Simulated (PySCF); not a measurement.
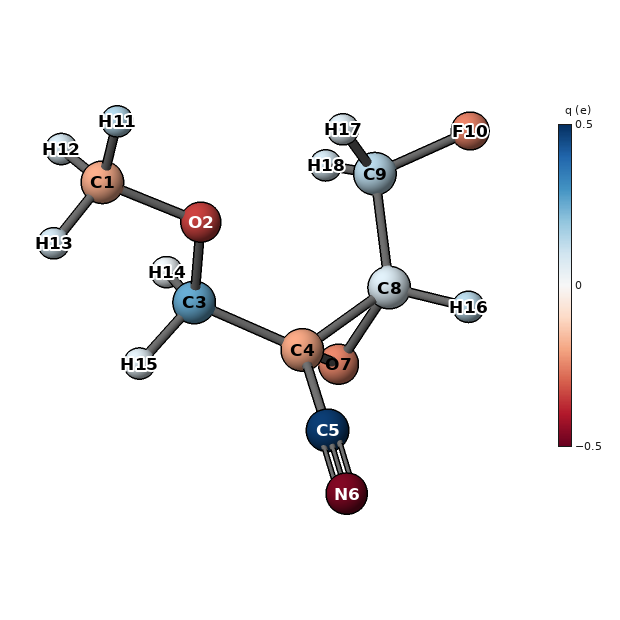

Atoms are coloured by their ESP-fitted charges. Computed geometry: GFN2-xTB optimisation. No frequency run is at hand to confirm it as a minimum. Properties computed with PBE0/pcSseg-1, gas phase (PySCF 2.14.0).

### Which atom carries the highest charge (most positive or least negative)?

C5 (0.47 e).

### And the lowest?

N6 (−0.47 e).

List the ESP-fitted charges.

| atom | value (e) |
| --- | --- |
| C1 | −0.19 |
| O2 | −0.34 |
| C3 | 0.26 |
| C4 | −0.20 |
| C5 | 0.47 |
| N6 | −0.47 |
| O7 | −0.24 |
| C8 | 0.08 |
| C9 | 0.14 |
| F10 | −0.25 |
| H11 | 0.15 |
| H12 | 0.09 |
| H13 | 0.10 |
| H14 | 0.03 |
| H15 | 0.07 |
| H16 | 0.14 |
| H17 | 0.07 |
| H18 | 0.10 |

The PBE0/pcSseg-1 NMR shielding run behind this (18 atoms in its input) took 36 s (wall time) on one thread of Arm Neoverse V2, with a peak memory of 0.94 GiB. The host was shared with other jobs, which can slow a run.
